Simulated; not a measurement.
# 2H-WTe₂ 6 layers, 2H (AA') from above and from the side

2H-WTe₂ 6 layers, 2H (AA'); a = 3.502 Å in the plane. Cell and atoms were relaxed with PBE with D3(BJ) dispersion.

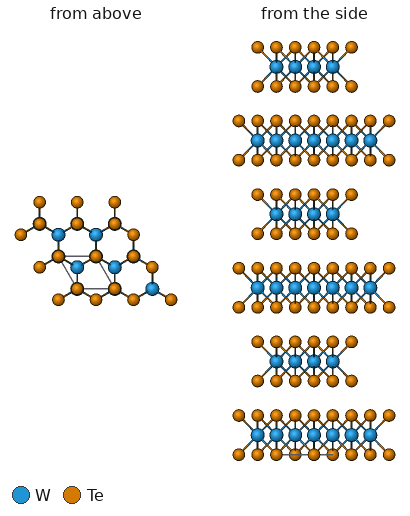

Six layers lie on one another. The gap between them, from the highest nuclei of one to the lowest of the next, measures 3.22 Å, and no bonds cross it. The closest atoms on its two sides are 3.80 Å apart. Each W has six Te neighbours, 2.72 Å away, at the corners of a trigonal prism. Seen from above, the lower neighbours of W hide right under the upper ones, as in any trigonal prism that stands upright.

Cost of the run (cell relaxation, PBE-D3(BJ), Te2W, 18 atoms, k-mesh 12×12×1, cutoff 420 eV): 33 min of wall time on 4 threads of Arm Neoverse V1, shared host.
